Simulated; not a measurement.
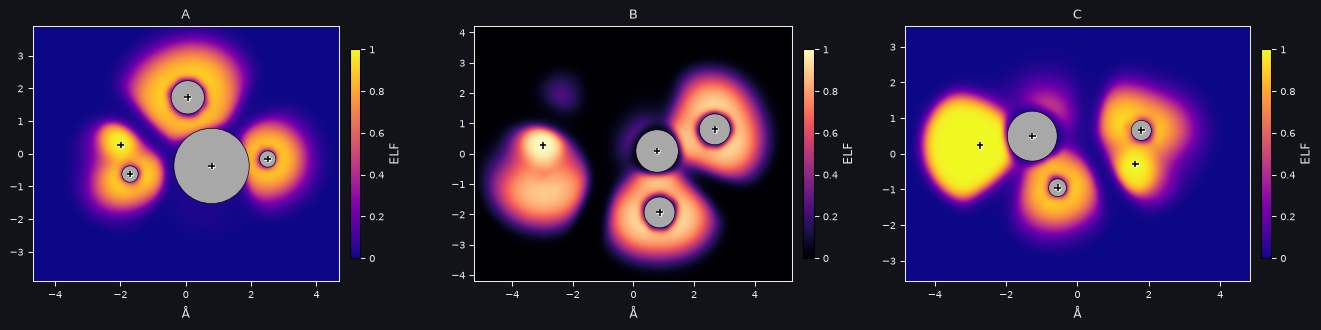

The ELF of 3 systems, each on a plane through atoms (crosses mark nuclei in the plane; grey discs cover the cores).

Method: RKS PBE0-D4/def2-TZVPP.

System 1: Cl$_{2}$H$_{2}$OSi···HCl···HF, the plane of atoms Cl3, Si1 and Cl4. The product side of a reaction path; geometry: PBE0-D4/def2-TZVP.

```xyz
10

Si   -0.5155    1.1888   -0.4817
Cl    1.5729   -1.9382   -1.4725
Cl   -1.6363    0.5123   -2.0284
Cl   -1.1638    3.0521    0.0125
H     0.9128    1.1988   -0.8010
H     0.4317   -0.8564    1.3715
O    -0.6964    0.1976    0.8254
H     1.5621   -1.9507   -0.1781
F     1.1119   -1.4861    1.5649
H    -1.5794    0.0820    1.1875
```

System 2: FH$_{3}$Si···CH$_{4}$···H$_{2}$O, the plane of atoms H5, Si1 and F7. The product side of a reaction path; geometry: PBE0-D4/def2-TZVP.

```
atom    x (Å)    y (Å)    z (Å)
  Si  -0.8297   1.8830   0.2469
   C   1.8907  -1.1935  -0.4365
   H  -0.2507   1.4025  -1.0239
   H  -2.3088   1.9057   0.2184
   H  -0.3149   3.2387   0.5649
   H  -1.1668  -1.0607   0.7015
   F  -0.3443   0.9308   1.4526
   H   0.9063  -1.4155  -0.8479
   O  -1.6782  -1.0361  -0.1124
   H   2.4264  -0.5310  -1.1163
   H   2.4549  -2.1180  -0.3143
   H   1.7812  -0.7037   0.5312
   H  -2.5662  -1.3022   0.1359
```

System 3: ClF$_{3}$Ti···HF, the plane of atoms F5, Ti1 and Cl7. The product side of a reaction path; geometry: PBE0-D4/def2-TZVP.

```xyz
7

Ti   -0.6456   -0.1035    0.2717
F     1.4706   -0.3265   -1.0551
F    -0.0566   -1.6642    0.7566
F    -1.2144   -0.0161   -1.3673
F    -2.0931    0.0835    1.2055
H     1.9659    0.4016   -0.7605
Cl    0.5731    1.6252    0.9490
```

Which map belongs to which system?

Panel A is system 3, ClF$_{3}$Ti···HF: the plane holds Ti, F, H and Cl. Ti1···F2 (2.51 Å): the ELF is about 0.05 at the midpoint. Panel B is system 1, Cl$_{2}$H$_{2}$OSi···HCl···HF: the plane holds Si, Cl and H. Si–Cl (2.03 Å): the ELF peaks at about 0.85 between the atoms: a shared but strongly polarised pair. Panel C is system 2, FH$_{3}$Si···CH$_{4}$···H$_{2}$O: the plane holds Si, H, F and O. Si1···O9 (3.06 Å): the ELF dips to about 0.05 between them.

Timing: 3 timed runs behind this (PBE0-D4/def2-TZVPP; inputs of 7 to 13 atoms) took 1.6 to 2.9 s of wall time each, on 8 threads of Arm Neoverse V2. Launch command: `dft run in.yaml --threads 8 --pin off --events-out ev --progress --plain --max-ram 19148MiB`. The hosts were shared, and the program was a development build.
